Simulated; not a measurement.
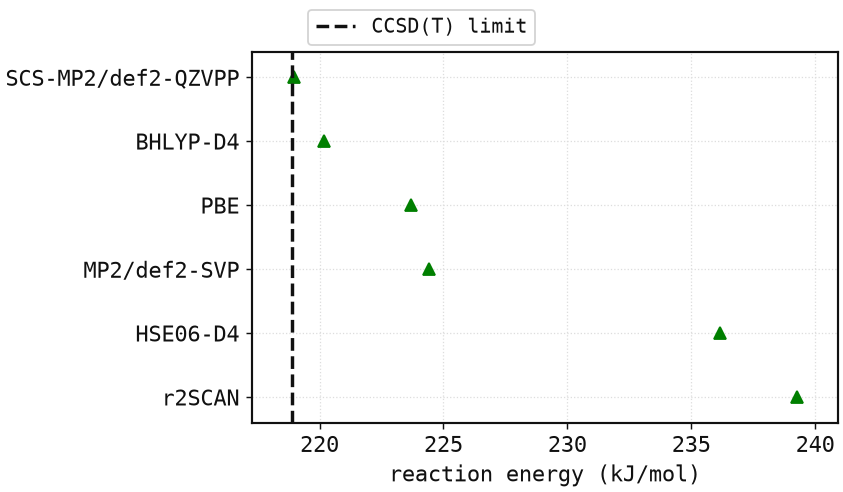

Electronic reaction energy of CH₈BNSi (CB(N)[SiH3]) → CH₆BN (CBN) + SiH₂ ([SiH2]) [singlet] (SMILES in brackets) at several levels (functionals in def2-TZVPP unless a basis is named), isolated molecules at PBE0-D4 triple-zeta geometries, minima by their frequencies, no zero-point or thermal terms. The line is frozen-core CCSD(T) at the basis limit (MP2 extrapolated from triple and quadruple zeta, plus CCSD(T) less MP2 in a smaller set). No dispersion term is added to PBE and r2SCAN. The distance of SCS-MP2/def2-QZVPP and MP2/def2-SVP to the limit includes basis error. The limit lies 5.7 kJ/mol from CCSD(T)/def2-TZVPP, so the line itself is uncertain by a part of that.

Which level comes closest to the line (CCSD(T) limit), and which misses most?

Closest SCS-MP2/def2-QZVPP (219.0 kJ/mol), against 218.9 kJ/mol; farthest r2SCAN (239.3 kJ/mol).

Give the values.

```tsv
level	kJ/mol	less CCSD(T) limit
SCS-MP2/def2-QZVPP	219.0	0.1
BHLYP-D4	220.2	1.3
PBE	223.7	4.8
MP2/def2-SVP	224.4	5.5
HSE06-D4	236.2	17.2
r2SCAN	239.3	20.4
CCSD(T) limit	218.9	0.0
```
